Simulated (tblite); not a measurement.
## Frequency calculation, with input and output: SiH₄O₄

System: SiH₄O₄ (monosilicic acid).
Method: GFN2-xTB harmonic vibrations, gas phase (tblite 0.8.0).

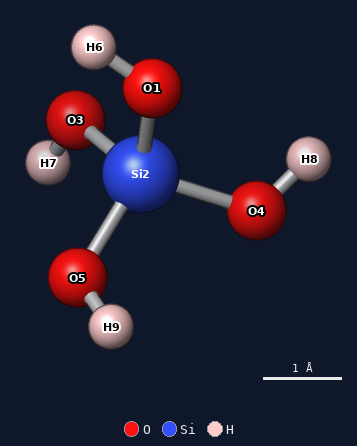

**Figure 1.** The input geometry (ball-and-stick view, seen at a tilt; atoms are numbered from 1 in the order of the input). Bond lengths as drawn: H–O 0.95 Å and O–Si 1.62 Å.

## Input
```
{"job": {"kind": "ir", "xc": "GFN2-xTB", "basis": "xTB"}, "charge": 0, "multiplicity": 1}
O     -0.142445     0.849058    -1.383247
Si     0.002311     0.000523    -0.005101
O     -1.011787     0.678333     1.068133
O     -0.314584    -1.548862    -0.377914
O      1.479411     0.023203     0.671642
H     -0.178551     1.799280    -1.329527
H     -0.924621     0.442237     1.986664
H     -1.052347    -1.736756    -0.950281
H      2.169735    -0.495028     0.269273
```

The first line tells a small driver script what to run in tblite; the rest is the geometry in Å.

Machine: 1 CPU thread, shared host.

Launch command:
```bash
OMP_NUM_THREADS=1 python <driver script> task.json out
```

## Log
```
mode    cm-1     km/mol
  1     203.1      0.14
  2     209.7    108.58
  3     244.3     70.86
  4     244.8     71.84
  5     308.2      0.08
  6     311.7     36.55
  7     312.0     44.35
  8     312.2     19.76
  9     349.7    352.47
 10     776.2      0.00
 11     848.4    226.69
 12     848.9    228.45
 13     851.9      1.83
 14     854.1    211.85
 15     923.3    178.16
 16     971.3    504.10
 17     971.8    503.68
 18    3699.8     41.24
 19    3700.7     44.11
 20    3701.7     28.86
 21    3703.4      1.48
ZPE 145.628  H(298)-E 167.502  G(298)-E 67.927 kJ/mol  S 333.98 J/(mol K)
```

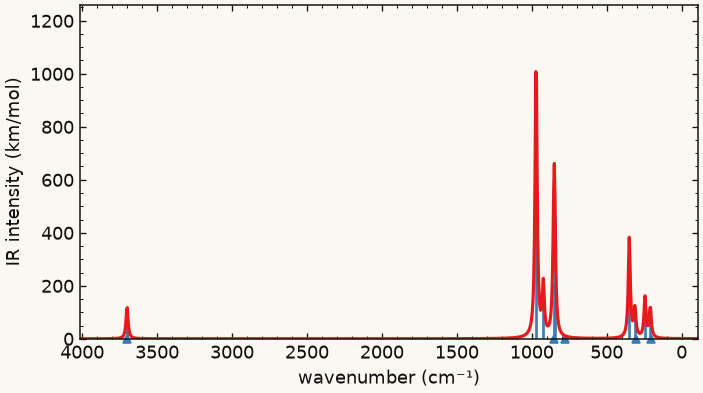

**Figure 2.** Harmonic infrared spectrum, unscaled: sticks (degenerate modes added up, dark ones marked on the axis) with a Lorentzian envelope of 16 cm⁻¹ full width, scaled to the tallest stick. 21 modes from 203 to 3703 cm⁻¹, none imaginary. The strongest line is at 972 cm⁻¹ (1008 km/mol).

## Results in brief

```tsv
quantity	value
outcome	converged
total energy	−550.3040 eV
zero-point energy	34.8060 kcal/mol
peak memory	0.19 GiB
```

The GFN2-xTB harmonic vibrations run behind this (9 atoms in its input) took 0.12 s on one thread of AMD EPYC 9R45. The machine was shared with other jobs.
